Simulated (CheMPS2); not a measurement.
# DMRG/STO-3G run of CH2N2 (cyanamide)

What is the vertical singlet–triplet gap of CH2N2 (cyanamide) at DMRG/STO-3G? 

Program for the calculation: CheMPS2 1.8.12.

3 further runs of the same task are left out: 2 that didn't finish, 1 set aside as unsound or not needed.

## (1) The molecule

CH2N2: 5 atoms, total charge 0, spin state singlet. As SMILES, `N#CN`. The shape is that of a GFN2-xTB optimisation.

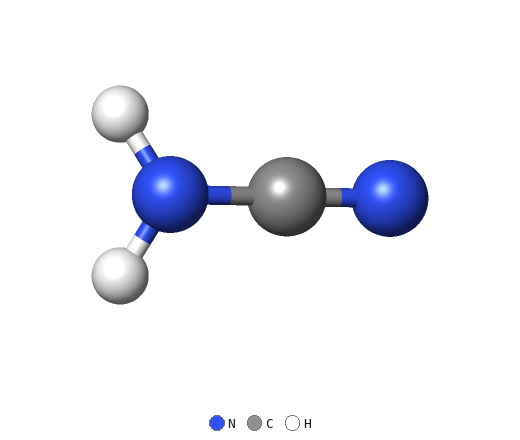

Viewed from a chosen angle; nitrogen blue, carbon grey, hydrogen white.

## (2) A single-point energy at DMRG/STO-3G

Contents of prepare.py:

```python
from pyscf import ao2mo, cc, dft, gto, mcscf, mp, scf
from pyscf.tools import fcidump

mol = gto.M(atom=[
    ("N", (0.454660, -1.269250, 1.331150)),
    ("C", (0.207510, -0.517590, 0.502220)),
    ("N", (-0.026290, 0.317990, -0.492440)),
    ("H", (-0.895570, 0.193760, -0.988780)),
    ("H", (0.259690, 1.275090, -0.352160)),
], basis="sto-3g", verbose=4, max_memory=2000)
print("nao                            = %d" % (mol.nao))
mf = scf.RHF(mol)
mf.conv_tol = 1e-10
mf.max_cycle = 200
mf.kernel()
if not mf.converged:
    mf = mf.newton().run(mf.mo_coeff, mf.mo_occ)
print("SCF energy                     = %.10f" % (mf.e_tot))
# single-reference ladder for comparison
ref = mf
pt = mp.MP2(ref, frozen=3).run()
mycc = cc.CCSD(ref, frozen=3)
mycc.max_cycle = 150
mycc.kernel()
print("E(MP2)                         = %.10f" % (pt.e_tot))
if mycc.converged:
    print(f"E(CCSD)                        = {mycc.e_tot:.10f}")
    print("CCSD(T) total energy           = %.10f" % (mycc.e_tot + mycc.ccsd_t()))
    print(f"T1                             = {mycc.get_t1_diagnostic():.4f}")
# a few density functionals on the same geometry and basis
ks = dft.RKS(mol, xc="wb97x").set(conv_tol=1e-9, verbose=3).run()
if ks.converged:
    print(f"E(wB97X)                       = {ks.e_tot:.8f}")
ks = dft.RKS(mol, xc="camb3lyp").set(conv_tol=1e-9, verbose=3).run()
if ks.converged:
    print(f"E(CAM-B3LYP)                   = {ks.e_tot:.8f}")
ks = dft.RKS(mol, xc="revpbe").set(conv_tol=1e-9, verbose=3).run()
if ks.converged:
    print("E(revPBE)                      = %.8f" % (ks.e_tot))
# natural orbitals of MP2 give a compact matrix product state
occ_no, mo = mcscf.addons.make_natural_orbitals(mp.MP2(mf, frozen=3).run())
mf.mo_coeff = mo
# FCIDUMP for the DMRG program
cas = mcscf.CASCI(mf, 14, 16)
h1, ecore = cas.get_h1eff()
fcidump.from_integrals("FCIDUMP", h1, cas.get_h2eff(), 14, 16, nuc=ecore, ms=0)
```

Contents of chemps2.input:

```
FCIDUMP = FCIDUMP
GROUP = 0
MULTIPLICITY = 1
NELECTRONS = 16
IRREP = 0
EXCITATION = 0
SWEEP_STATES = 50, 100, 100
SWEEP_ENERGY_CONV = 1e-04, 1e-04, 1e-06
SWEEP_MAX_SWEEPS = 3, 3, 6
SWEEP_NOISE_PREFAC = 0.05, 0.005, 0.0
SWEEP_DVDSON_RTOL = 3e-05, 3e-05, 3e-06
NOCC = 0
NACT = 14
NVIR = 0
MOLCAS_FIEDLER = TRUE
PRINT_CORR = FALSE
TMP_FOLDER = .
```

On the command line:

```
python prepare.py && chemps2 --file=chemps2.input
```

Standard output:

```text
$ python prepare.py

[INPUT] verbose = 4
[INPUT] num. atoms = 5
[INPUT] num. electrons = 22
[INPUT] charge = 0
[INPUT] spin (= nelec alpha-beta = 2S) = 0
[INPUT] symmetry False subgroup None
[INPUT] Mole.unit = angstrom
[INPUT] Symbol           X                Y                Z      unit          X                Y                Z       unit  Magmom
[INPUT]  1 N      0.454660000000  -1.269250000000   1.331150000000 AA    0.859182879795  -2.398534883604   2.515508930715 Bohr   0.0
[INPUT]  2 C      0.207510000000  -0.517590000000   0.502220000000 AA    0.392137068108  -0.978103344814   0.949058254279 Bohr   0.0
[INPUT]  3 N     -0.026290000000   0.317990000000  -0.492440000000 AA   -0.049680899815   0.600914010350  -0.930576732781 Bohr   0.0
[INPUT]  4 H     -0.895570000000   0.193760000000  -0.988780000000 AA   -1.692382025377   0.366153333896  -1.868523397447 Bohr   0.0
[INPUT]  5 H      0.259690000000   1.275090000000  -0.352160000000 AA    0.490742977288   2.409570884172  -0.665485952027 Bohr   0.0

nuclear repulsion = 60.0273550764193
number of shells = 11
number of NR pGTOs = 51
number of NR cGTOs = 17
basis = sto-3g
ecp = {}
CPU time:         0.62
nao                            = 17

******** <class 'pyscf.scf.hf.RHF'> ********
method = RHF
initial guess = minao
damping factor = 0
level_shift factor = 0
DIIS = <class 'pyscf.scf.diis.CDIIS'>
diis_start_cycle = 1
diis_space = 8
diis_damp = 0
SCF conv_tol = 1e-10
SCF conv_tol_grad = None
SCF max_cycles = 200
direct_scf = True
direct_scf_tol = 1e-13
chkfile to save SCF result = tmpvfe8uzqk
[... 28 lines left out ...]
converged SCF energy = -145.991394469932
[... 23 lines left out ...]
Init t2, MP2 energy = -146.177271562362  E_corr(MP2) -0.185877092430575
[... 16 lines left out ...]
CCSD(T) total energy           = -146.1981931774
[... 21 lines left out ...]
converged SCF energy = -146.733253627273
[... 85 lines left out ...]
***     Minimum energy           = -146.18796182946
[... 29 lines left out ...]
***     Minimum energy           = -146.197636059699
[... 7 lines left out ...]
***     Minimum energy           = -146.198934853945
[... 6 lines left out ...]
***     Minimum energy           = -146.199065942189
[... 7 lines left out ...]
***     Minimum energy           = -146.1991349591
[... 6 lines left out ...]
***     Minimum energy           = -146.199150844562
[... 8 lines left out ...]
***     Maximum discarded weight during the last sweep     = 3.99038691828917e-05
[... 6 lines left out ...]
***     Maximum discarded weight = 4.13031379963428e-06
[... 6 lines left out ...]
***     Maximum discarded weight = 1.11141726766002e-05
[... 7 lines left out ...]
***     Maximum discarded weight = 1.15405815780102e-05
[... 6 lines left out ...]
***     Maximum discarded weight = 1.24658909199078e-05
[... 13 lines left out ...]
***     Minimum energy           = -146.199851579911
[... 6 lines left out ...]
***     Minimum energy           = -146.199868076072
***     Maximum discarded weight = 1.28670078918229e-05
***     Energy difference with respect to previous leftright sweep = 1.721276146327e-05
******************************************************************
[... 12 site updates ...]
******************************************************************
***  Information on left sweep 1 of instruction 2:
***     Elapsed wall time        = 3.647002 seconds
***     Minimum energy           = -146.199868796437
***     Maximum discarded weight = 1.29379715819526e-05
******************************************************************
[... 12 site updates ...]
******************************************************************
***  Information on right sweep 1 of instruction 2:
***     Elapsed wall time        = 3.728811 seconds
***     Minimum energy           = -146.199869400242
***     Maximum discarded weight = 1.28416095297465e-05
***     Energy difference with respect to previous leftright sweep = 1.30698830957954e-06
******************************************************************
[... 12 site updates ...]
******************************************************************
***  Information on left sweep 2 of instruction 2:
***     Elapsed wall time        = 3.650018 seconds
***     Minimum energy           = -146.199869722738
***     Maximum discarded weight = 1.28302694535268e-05
******************************************************************
[... 12 site updates ...]
******************************************************************
***  Information on right sweep 2 of instruction 2:
***     Elapsed wall time        = 3.716988 seconds
***     Minimum energy           = -146.199869735941
***     Maximum discarded weight = 1.28271414530024e-05
***     Energy difference with respect to previous leftright sweep = 5.88545958635223e-08
******************************************************************
***  Information on completed instruction 2:
***     The reduced virtual dimension DSU(2)               = 100
***     The total number of reduced MPS variables          = 27496
***     Minimum energy encountered during all instructions = -146.199869735941
***     Minimum energy encountered during the last sweep   = -146.199869735941
***     Maximum discarded weight during the last sweep     = 1.28271414530024e-05
******************************************************************
```

Run time: 54 s. Hardware: 1 thread of Arm Neoverse V1, shared host; peak memory 0.18 GiB.

## (3) The triplet: the energy at DMRG/STO-3G

Contents of prepare.py:

```python
from pyscf import ao2mo, cc, dft, gto, mcscf, mp, scf
from pyscf.tools import fcidump

geom = """
N      0.454660    -1.269250     1.331150
C      0.207510    -0.517590     0.502220
N     -0.026290     0.317990    -0.492440
H     -0.895570     0.193760    -0.988780
H      0.259690     1.275090    -0.352160
"""
mol = gto.M(
    atom=geom,
    basis="sto-3g",
    charge=0,
    spin=2,
    verbose=3,
)
print("basis functions = %d" % (mol.nao))
mf = scf.ROHF(mol)
mf.conv_tol = 1e-10
mf.max_cycle = 200
mf.kernel()
if not mf.converged:
    mf = mf.newton().run(mf.mo_coeff, mf.mo_occ)
print("reference energy = %.10f" % (mf.e_tot))
# MP2, CCSD and CCSD(T) with the same frozen core
ref = scf.UHF(mol).run(mf.make_rdm1(), conv_tol=1e-10)
pt = mp.MP2(ref, frozen=3).run()
mycc = cc.CCSD(ref, frozen=3)
mycc.max_cycle = 150
mycc.kernel()
print("E(MP2) = %.10f" % (pt.e_tot))
if mycc.converged:
    print(f"CCSD total energy = {mycc.e_tot:.10f}")
    print("E(CCSD(T)) = %.10f" % (mycc.e_tot + mycc.ccsd_t()))
# a few density functionals on the same geometry and basis
ks = dft.UKS(mol, xc="wb97x").set(conv_tol=1e-9, verbose=3).run(mf.make_rdm1())
if ks.converged:
    print(f"E(wB97X) = {ks.e_tot:.8f}")
ks = dft.UKS(mol, xc="camb3lyp").set(conv_tol=1e-9, verbose=3).run(mf.make_rdm1())
if ks.converged:
    print("E(CAM-B3LYP) = %.8f" % (ks.e_tot))
ks = dft.UKS(mol, xc="revpbe").set(conv_tol=1e-9, verbose=3).run(mf.make_rdm1())
if ks.converged:
    print(f"E(revPBE) = {ks.e_tot:.8f}")
# rotate to MP2 natural orbitals
occ_no, mo = mcscf.addons.make_natural_orbitals(mp.MP2(mf.to_uhf(), frozen=3).run())
mf.mo_coeff = mo
# write the integrals of the correlated orbitals
cas = mcscf.CASCI(mf, 14, 16)
h1, ecore = cas.get_h1eff()
fcidump.from_integrals("FCIDUMP", h1, cas.get_h2eff(), 14, 16, nuc=ecore, ms=2)
```

Contents of chemps2.input:

```
FCIDUMP = FCIDUMP
GROUP = 0
MULTIPLICITY = 3
NELECTRONS = 16
IRREP = 0
EXCITATION = 0
SWEEP_STATES = 75, 100, 100
SWEEP_ENERGY_CONV = 1e-04, 1e-04, 1e-06
SWEEP_MAX_SWEEPS = 2, 3, 6
SWEEP_NOISE_PREFAC = 0.05, 0.005, 0.0
SWEEP_DVDSON_RTOL = 3e-04, 3e-04, 3e-05
NOCC = 0
NACT = 14
NVIR = 0
MOLCAS_FIEDLER = TRUE
PRINT_CORR = TRUE
TMP_FOLDER = .
```

On the command line:

```
python prepare.py && chemps2 --file=chemps2.input
```

Standard output:

```text
$ python prepare.py
basis functions = 17
converged SCF energy = -145.745570312921
reference energy = -145.7455703129
converged SCF energy = -145.748798699813  <S^2> = 2.0105049  2S+1 = 3.0069951
E(UMP2) = -145.86447211632  E_corr = -0.115673416506645
E(SCS-UMP2) = -145.868969558788  E_corr = -0.120170858975087
E(UCCSD) = -145.9025983696969  E_corr = -0.1537996698835345
E(MP2) = -145.8644721163
CCSD total energy = -145.9025983697
UCCSD(T) correction = -0.00362908754341088
E(CCSD(T)) = -145.9062274572
converged SCF energy = -146.538466206026  <S^2> = 2.007339  2S+1 = 3.0048887
E(wB97X) = -146.53846621

WARN: HOMO -0.0120839012294249 >= LUMO -0.0437198015110891

WARN: HOMO 0.00622054594373078 >= LUMO -0.0363478913507274

WARN: HOMO 0.00234032084336944 >= LUMO -0.0364161548785014

WARN: HOMO 0.00727718453637038 >= LUMO -0.0360453561039931

WARN: HOMO 0.00831487855921709 >= LUMO -0.0360958038359367

WARN: HOMO 0.0091391670485883 >= LUMO -0.0362076839740879

WARN: HOMO 0.0089935627920168 >= LUMO -0.0362237688524545

WARN: HOMO 0.00905129721543441 >= LUMO -0.036174435219082

WARN: HOMO 0.00906346052794982 >= LUMO -0.0361943434757446

WARN: HOMO 0.00906439426953054 >= LUMO -0.0361796762276791

WARN: HOMO 0.00905952163138668 >= LUMO -0.0361833630684498

WARN: HOMO 0.00905959046763871 >= LUMO -0.0361830656123185

WARN: HOMO 0.00905952530877863 >= LUMO -0.0361833048217397

converged SCF energy = -146.474770094957  <S^2> = 2.0069972  2S+1 = 3.0046612
E(CAM-B3LYP) = -146.47477009

WARN: HOMO 0.10421335752472 >= LUMO -0.126168225219494

WARN: HOMO 0.151359347660673 >= LUMO -0.10811133361799

WARN: HOMO 0.125631674203765 >= LUMO -0.135823546542809

WARN: HOMO 0.120904267756858 >= LUMO -0.130411710210014

WARN: HOMO 0.121187046012395 >= LUMO -0.132034954384248

WARN: HOMO 0.121156975979934 >= LUMO -0.1322387204184

WARN: HOMO 0.121404762681807 >= LUMO -0.132030971203162

WARN: HOMO 0.121313329022858 >= LUMO -0.132097122646846

[... 4 lines left out ...]
WARN: HOMO 0.121317057990178 >= LUMO -0.132090787582311
[... 5 lines left out ...]
WARN: HOMO 0.121317996558437 >= LUMO -0.132090562343384
[... 71 lines left out ...]
***     Minimum energy           = -145.878307877818
[... 30 lines left out ...]
***     Maximum discarded weight = 5.38984075326309e-05
[... 13 lines left out ...]
***     Minimum energy           = -145.918017073746
[... 14 lines left out ...]
***     Minimum energy           = -145.91864580714
[... 7 lines left out ...]
***     Maximum discarded weight = 5.51808751291005e-05
[... 13 lines left out ...]
***     Minimum energy           = -145.918863686993
[... 14 lines left out ...]
***     Minimum energy           = -145.91886673324
[... 7 lines left out ...]
***     Maximum discarded weight = 5.87075670958871e-05
[... 13 lines left out ...]
***     Minimum energy           = -145.918871927055
[... 8 lines left out ...]
***     Maximum discarded weight = 5.8665643865233e-05
[... 14 lines left out ...]
***     Maximum discarded weight during the last sweep     = 5.86784338249252e-05
[... 69 lines left out ...]
   Columns 9 to 14

   -0.000283   -0.001290   -0.002277   -0.000078   -0.000047   -0.002359
   -0.000284   -0.001334   -0.005290   -0.004476   -0.009418   -0.001147
   -0.000013   -0.003366   -0.017812   -0.001785   -0.004775   -0.004187
[... 10 lines of this table left out ...]
   -0.000848    0.001853    0.002328    0.000332    0.000222    0.013905

--------------------------------------------------------
Singlet diradical correlation function = < d_i,up d_j,down > + < d_i,down d_j,up > - < d_i,up > * < d_j,down > - < d_i,down > * < d_j,up >
Hamiltonian index order is used!

   Columns 1 to 8

   -0.000009    0.000075    0.000448    0.000061    0.000050    0.000097    0.000049   -0.000076
    0.000075   -0.000053    0.000987    0.001880    0.001063    0.001878    0.001178    0.000082
    0.000448    0.000987   -0.000223    0.001619    0.001242    0.001405    0.000839   -0.000240
[... 10 lines of this table left out ...]
    0.000739    0.000486    0.001632    0.000285    0.000060    0.003051    0.001117    0.000800

   Columns 9 to 14

    0.000143   -0.000100    0.000571    0.000020    0.000018    0.000739
   -0.000099   -0.000009    0.001678    0.001173    0.002938    0.000486
    0.000721   -0.000186    0.007111    0.000563    0.001448    0.001632
[... 10 lines of this table left out ...]
    0.000122    0.000983    0.002158    0.000270    0.000208   -0.000049

--------------------------------------------------------
Two-orbital mutual information = 0.5 * ( s1(i) + s1(j) - s2(i,j) ) * ( 1 - delta(i,j) )
Hamiltonian index order is used!

   Columns 1 to 8

    0           0.000074    0.001452    0.000193    0.000571    0.000244    0.000108    0.002083
    0.000074    0           0.001275    0.001825    0.000723    0.003396    0.001947    0.000142
    0.001452    0.001275    0           0.001045    0.001057    0.002122    0.001162    0.001589
[... 10 lines of this table left out ...]
    0.003516    0.000889    0.004448    0.000190    0.000069    0.008600    0.003093    0.000258

   Columns 9 to 14

    0.001057    0.001417    0.002110    0.000012    0.000021    0.003516
    0.000290    0.000517    0.004285    0.006361    0.012404    0.000889
    0.000837    0.002242    0.020909    0.001164    0.003624    0.004448
[... 10 lines of this table left out ...]
    0.000194    0.001018    0.003284    0.000229    0.000161    0

--------------------------------------------------------
```

Run time: 69 s. Hardware: 1 thread of Arm Neoverse V1, shared host; peak memory 0.18 GiB.

## (4) Results

Level: DMRG/STO-3G, 3 core orbitals frozen.

```
                                          quantity          value
                  run 1, DMRG/STO-3G: total energy  -146.19987 Eh
run 1, DMRG/STO-3G: T1 diagnostic of the CCSD step          0.009
                             triplet: total energy  -145.91887 Eh
  vertical energy of the triplet above the singlet       7.646 eV
```

At this shape the triplet lies 7.65 eV (738 kJ/mol) above the singlet. In a minimal basis such a difference can be off by several eV, whatever the method.
